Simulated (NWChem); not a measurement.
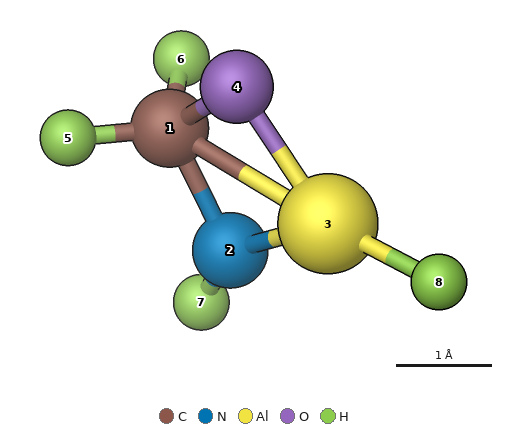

**Figure 1.** The structure (ball-and-stick view, seen at a tilt; atoms are numbered from 1 in the order of the input). Sticks mark near contacts.

## Energy and gradient calculation, with input and output: CH4AlNO (part 1 of 3)

The run: energy and gradient calculation of CH4AlNO. Method and program: HF/def2-SVPD, RHF (NWChem 7.3.0).

The geometry comes from this level: PBE0-D4/def2-TZVP.

### Input file
```
start job
title "CH4AlNO"
memory total 2200 mb

geometry units bohr noautosym nocenter noautoz
   C   -0.47999044   1.43997131  -0.83147949
   N    1.09018300   0.47828968   1.23720369
   Al   0.06821911  -2.56908267   0.39514173
   O   -1.55052029  -0.81088148  -1.84248297
   H    0.62814496   2.41299129  -2.29318265
   H   -1.98893675   2.70419808  -0.17139816
   H    2.09324963   1.67618707   2.30830046
   H    0.31369454  -5.43976562   1.09226170
end

basis spherical bse
   * library def2-SVPD
end

scf
   thresh 1e-08
   maxiter 80
end

task scf gradient
```

Launch command:
```bash
nwchem job.nw > job.out
```

### What the program printed
```
Northwest Computational Chemistry Package (NWChem) 7.3.0
             --------------------------------------------------------

           Job information
           ---------------

    nwchem branch   = 7.3.0
    use scalapack   = T
    input           = job.nw
    prefix          = job.
    data base       = ./job.db
    status          = startup
    nproc           =        1

           Memory information
           ------------------

    heap     =     72089600 doubles =      550.0 Mbytes
    stack    =     72089597 doubles =      550.0 Mbytes
    global   =    144179200 doubles =     1100.0 Mbytes (distinct from heap & stack)
    total    =    288358397 doubles =     2200.0 Mbytes
    verify   = yes
    hardfail = no

           Directory information
           ---------------------

  0 permanent = .
  0 scratch   = .

                                NWChem Input Module
                                -------------------

                                      CH4AlNO
                                      -------

                             Geometry "geometry" -> ""
                             -------------------------

 Output coordinates in a.u. (scale by  1.000000000 to convert to a.u.)

  No.       Tag          Charge          X              Y              Z
 ---- ---------------- ---------- -------------- -------------- --------------
    1 C                    6.0000    -0.47999044     1.43997131    -0.83147949
    2 N                    7.0000     1.09018300     0.47828968     1.23720369
    3 Al                  13.0000     0.06821911    -2.56908267     0.39514173
    4 O                    8.0000    -1.55052029    -0.81088148    -1.84248297
    5 H                    1.0000     0.62814496     2.41299129    -2.29318265
    6 H                    1.0000    -1.98893675     2.70419808    -0.17139816
    7 H                    1.0000     2.09324963     1.67618707     2.30830046
    8 H                    1.0000     0.31369454    -5.43976562     1.09226170

      Atomic Mass
      -----------

      C                 12.000000
      N                 14.003070
      Al                26.981540
      O                 15.994910
      H                  1.007825

 Effective nuclear repulsion energy (a.u.)     159.5581368682

            Nuclear Dipole moment (a.u.)
            ----------------------------
        X                 Y               Z
 ---------------- ---------------- ----------------
    -5.7198231500   -26.5436601100    -4.9954910300

            XYZ format geometry
            -------------------
     8
 geometry
 C                    -0.25400002     0.76200006    -0.44000003
 N                     0.57690004     0.25310002     0.65470005
 Al                    0.03610000    -1.35950010     0.20910001
 O                    -0.82050006    -0.42910003    -0.97500007
 H                     0.33240002     1.27690009    -1.21350009
 H                    -1.05250008     1.43100010    -0.09070001
 H                     1.10770008     0.88700006     1.22150009
 H                     0.16600001    -2.87860021     0.57800004

 ==============================================================================
                                internuclear distances
 ------------------------------------------------------------------------------
       center one      |      center two      | atomic units |       a.u.
 ------------------------------------------------------------------------------
    2 N                |   1 C                |     2.76943  |     2.76943
    3 Al               |   2 N                |     3.32264  |     3.32264
    4 O                |   1 C                |     2.68970  |     2.68970
    4 O                |   3 Al               |     3.27392  |     3.27392
    5 H                |   1 C                |     2.07637  |     2.07637
    6 H                |   1 C                |     2.07627  |     2.07627
    7 H                |   2 N                |     1.89429  |     1.89429
    8 H                |   3 Al               |     2.96430  |     2.96430
 ------------------------------------------------------------------------------
                         number of included internuclear distances:          8
 ==============================================================================

 ==============================================================================
                                 internuclear angles
 ------------------------------------------------------------------------------
        center 1       |       center 2       |       center 3       |  degrees
 ------------------------------------------------------------------------------
    2 N                |   1 C                |   4 O                |   102.46
    2 N                |   1 C                |   5 H                |   112.71
    2 N                |   1 C                |   6 H                |   112.71
    4 O                |   1 C                |   5 H                |   109.87
    4 O                |   1 C                |   6 H                |   109.86
    5 H                |   1 C                |   6 H                |   109.05
    1 C                |   2 N                |   3 Al               |    87.41
    1 C                |   2 N                |   7 H                |   120.20
    3 Al               |   2 N                |   7 H                |   152.39
    2 N                |   3 Al               |   4 O                |    80.37
    2 N                |   3 Al               |   8 H                |   143.43
    4 O                |   3 Al               |   8 H                |   136.20
    1 C                |   4 O                |   3 Al               |    89.75
 ------------------------------------------------------------------------------
                            number of included internuclear angles:         13
 ==============================================================================

 Summary of "ao basis" -> "" (spherical)
 ------------------------------------------------------------------------------
       Tag                 Description            Shells   Functions and Types
 ---------------- ------------------------------  ------  ---------------------
 *                         def2-SVPD                  on all atoms

                      Basis "ao basis" -> "ao basis" (spherical)
                      -----
  [basis functions not shown]

 Summary of "ao basis" -> "ao basis" (spherical)
 ------------------------------------------------------------------------------
       Tag                 Description            Shells   Functions and Types
 ---------------- ------------------------------  ------  ---------------------
 C                         def2-SVPD                 8       20   4s2p2d
 N                         def2-SVPD                 8       20   4s2p2d
 Al                        def2-SVPD                10       24   5s3p2d
 O                         def2-SVPD                 9       23   4s3p2d
 H                         def2-SVPD                 4        8   2s2p

                                 NWChem SCF Module
                                 -----------------

                                      CH4AlNO

  ao basis        = "ao basis"
  functions       =   119
  atoms           =     8
  closed shells   =    19
  open shells     =     0
  charge          =   0.00
  wavefunction    = RHF
  input vectors   = atomic
  output vectors  = ./job.movecs
  use symmetry    = F
  symmetry adapt  = F

 Summary of "ao basis" -> "ao basis" (spherical)
 ------------------------------------------------------------------------------
       Tag                 Description            Shells   Functions and Types
 ---------------- ------------------------------  ------  ---------------------
 C                         def2-SVPD                 8       20   4s2p2d
 N                         def2-SVPD                 8       20   4s2p2d
 Al                        def2-SVPD                10       24   5s3p2d
 O                         def2-SVPD                 9       23   4s3p2d
 H                         def2-SVPD                 4        8   2s2p

 Forming initial guess at       0.0s

      Superposition of Atomic Density Guess
      -------------------------------------

 Sum of atomic energies:        -410.35264802

      Non-variational initial energy
      ------------------------------

 Total energy =    -412.168536
 1-e energy   =    -882.337751
 2-e energy   =     310.611078
 HOMO         =      -0.304168
 LUMO         =       0.010838

 Starting SCF solution at       0.3s

 ----------------------------------------------
         Quadratically convergent ROHF

 Convergence threshold     :          1.000E-08
 Maximum no. of iterations :           80
 Final Fock-matrix accuracy:          1.000E-10
 ----------------------------------------------

              iter       energy          gnorm     gmax       time
             ----- ------------------- --------- --------- --------
                 1     -411.1599826818  1.29D+00  1.92D-01      1.4
                 2     -411.2531293957  3.52D-01  5.78D-02      3.8
                 3     -411.2653974902  2.20D-02  4.02D-03      6.8
                 4     -411.2654599972  3.55D-04  5.90D-05     11.6
                 5     -411.2654600147  1.02D-07  2.39D-08     19.2
                 6     -411.2654600147  3.06D-10  5.56D-11     24.8

       Final RHF  results
       ------------------

         Total SCF energy =   -411.265460014684
      One-electron energy =   -885.971136077369
      Two-electron energy =    315.147539194525
 Nuclear repulsion energy =    159.558136868160

        Time for solution =     24.5s

             Final eigenvalues
             -----------------

              1
    1  -58.4654
    2  -20.5217
    3  -15.5282
    4  -11.3044
    5   -4.8969
    6   -3.2161
    7   -3.2147
    8   -3.2136
    9   -1.3147
   10   -1.1074
   11   -0.8376
   12   -0.6988
   13   -0.6379
   14   -0.5784
   15   -0.5373
   16   -0.4952
   17   -0.4587
   18   -0.4379
   19   -0.3732
   20    0.0572
   21    0.0768
   22    0.0947
   23    0.1073
   24    0.1291
   25    0.1538
   26    0.1576
   27    0.1658
   28    0.1700
   29    0.2111

                       ROHF Final Molecular Orbital Analysis
                       -------------------------------------

 Vector    9  Occ=2.000000D+00  E=-1.314743D+00
              MO Center= -5.6D-01, -1.8D-01, -6.9D-01, r^2= 8.4D-01
   Bfn.  Coefficient  Atom+Function         Bfn.  Coefficient  Atom+Function
  ----- ------------  ---------------      ----- ------------  ---------------
    66      0.471829  4 O  s                 67      0.402398  4 O  s
    65      0.246241  4 O  s                  2      0.236098  1 C  s
     3     -0.199221  1 C  s                 23      0.152194  2 N  s

 Vector   10  Occ=2.000000D+00  E=-1.107435D+00
              MO Center=  3.1D-01,  2.9D-01,  3.2D-01, r^2= 1.4D+00
   Bfn.  Coefficient  Atom+Function         Bfn.  Coefficient  Atom+Function
  ----- ------------  ---------------      ----- ------------  ---------------
    22      0.462300  2 N  s                 23      0.311660  2 N  s
    24     -0.275990  2 N  s                 21      0.238230  2 N  s
    66     -0.237645  4 O  s                 67     -0.195890  4 O  s
   104      0.181444  7 H  s                105      0.182312  7 H  s
     2      0.152834  1 C  s

 Vector   11  Occ=2.000000D+00  E=-8.376188D-01
              MO Center= -1.6D-01,  6.4D-01, -3.1D-01, r^2= 2.0D+00
   Bfn.  Coefficient  Atom+Function         Bfn.  Coefficient  Atom+Function
  ----- ------------  ---------------      ----- ------------  ---------------
     2      0.414007  1 C  s                 24      0.216123  2 N  s
    88      0.209439  5 H  s                 96      0.209470  6 H  s
     1     -0.200606  1 C  s                 22     -0.184912  2 N  s
    23     -0.181442  2 N  s                 67     -0.175639  4 O  s
    70      0.163740  4 O  py                66     -0.157017  4 O  s

 Vector   12  Occ=2.000000D+00  E=-6.988356D-01
              MO Center=  2.2D-01,  3.2D-01,  2.1D-01, r^2= 2.1D+00
   Bfn.  Coefficient  Atom+Function         Bfn.  Coefficient  Atom+Function
  ----- ------------  ---------------      ----- ------------  ---------------
   104      0.314719  7 H  s                105      0.240423  7 H  s
    24     -0.238628  2 N  s                 27     -0.226748  2 N  pz
    26     -0.208742  2 N  py                25     -0.207240  2 N  px
     6      0.182433  1 C  py                43     -0.174784  3 Al s
    71     -0.167640  4 O  pz

 Vector   13  Occ=2.000000D+00  E=-6.378900D-01
              MO Center= -3.2D-01,  5.8D-01, -4.9D-01, r^2= 1.6D+00
   Bfn.  Coefficient  Atom+Function         Bfn.  Coefficient  Atom+Function
  ----- ------------  ---------------      ----- ------------  ---------------
     5      0.293513  1 C  px                 7     -0.237933  1 C  pz
    88      0.237935  5 H  s                 96     -0.237947  6 H  s
    69      0.202373  4 O  px                71     -0.164011  4 O  pz
    72      0.152551  4 O  px

 Vector   14  Occ=2.000000D+00  E=-5.784172D-01
              MO Center= -4.7D-01, -1.7D-01, -5.8D-01, r^2= 1.9D+00
   Bfn.  Coefficient  Atom+Function         Bfn.  Coefficient  Atom+Function
  ----- ------------  ---------------      ----- ------------  ---------------
    70      0.441910  4 O  py                73      0.320078  4 O  py
     6     -0.251444  1 C  py                24     -0.205512  2 N  s
     7     -0.153523  1 C  pz                 5     -0.152464  1 C  px

 Vector   15  Occ=2.000000D+00  E=-5.372811D-01
              MO Center=  2.4D-01, -1.0D+00,  4.2D-01, r^2= 3.3D+00
   Bfn.  Coefficient  Atom+Function         Bfn.  Coefficient  Atom+Function
  ----- ------------  ---------------      ----- ------------  ---------------
    43      0.313901  3 Al s                 26      0.281060  2 N  py
   112      0.262551  8 H  s                 29     -0.223936  2 N  py
    42      0.219824  3 Al s                 24     -0.183982  2 N  s
   113      0.183879  8 H  s                  7     -0.154179  1 C  pz

 Vector   16  Occ=2.000000D+00  E=-4.951517D-01
              MO Center= -3.4D-01, -5.0D-01, -3.7D-01, r^2= 2.7D+00
   Bfn.  Coefficient  Atom+Function         Bfn.  Coefficient  Atom+Function
  ----- ------------  ---------------      ----- ------------  ---------------
    71      0.364244  4 O  pz                69      0.294425  4 O  px
    74      0.288747  4 O  pz                72      0.233839  4 O  px
    26     -0.215865  2 N  py               104      0.199387  7 H  s
    23     -0.153053  2 N  s

 Vector   17  Occ=2.000000D+00  E=-4.586842D-01
              MO Center= -4.5D-02, -9.6D-01,  5.4D-02, r^2= 3.8D+00
   Bfn.  Coefficient  Atom+Function         Bfn.  Coefficient  Atom+Function
  ----- ------------  ---------------      ----- ------------  ---------------
   112      0.275336  8 H  s                113      0.245933  8 H  s
    26     -0.225117  2 N  py                71     -0.197595  4 O  pz
    50     -0.187865  3 Al py                24      0.185932  2 N  s
    70      0.184852  4 O  py                29      0.179414  2 N  py
    74     -0.160168  4 O  pz

 Vector   18  Occ=2.000000D+00  E=-4.378643D-01
              MO Center= -5.8D-01, -1.1D-01, -7.3D-01, r^2= 1.7D+00
   Bfn.  Coefficient  Atom+Function         Bfn.  Coefficient  Atom+Function
  ----- ------------  ---------------      ----- ------------  ---------------
    69      0.414056  4 O  px                72      0.337826  4 O  px
    71     -0.335689  4 O  pz                74     -0.273884  4 O  pz
    88     -0.160666  5 H  s                 96      0.160661  6 H  s

 Vector   19  Occ=2.000000D+00  E=-3.731578D-01
              MO Center=  3.7D-01,  3.4D-01,  3.9D-01, r^2= 1.8D+00
   Bfn.  Coefficient  Atom+Function         Bfn.  Coefficient  Atom+Function
  ----- ------------  ---------------      ----- ------------  ---------------
    25      0.383502  2 N  px                28     -0.336846  2 N  px
    27     -0.311121  2 N  pz                30      0.273266  2 N  pz
    88      0.190825  5 H  s                 96     -0.190848  6 H  s

 Vector   20  Occ=0.000000D+00  E= 5.717808D-02
              MO Center=  4.0D-01, -1.7D+00,  7.1D-01, r^2= 1.4D+01
   Bfn.  Coefficient  Atom+Function         Bfn.  Coefficient  Atom+Function
  ----- ------------  ---------------      ----- ------------  ---------------
    44      4.110006  3 Al s                 45     -4.064644  3 Al s
     4      1.542474  1 C  s                 24     -1.432268  2 N  s
    68     -1.038999  4 O  s                105      0.757467  7 H  s
    77     -0.431582  4 O  pz                75     -0.372544  4 O  px
   118     -0.226554  8 H  py                23      0.210956  2 N  s
```

Run time: the NWChem run behind this (8 atoms in its input) took 34 s (wall time) on one thread of Intel Xeon 6975P-C (Granite Rapids). The host was shared, so the time is rough.
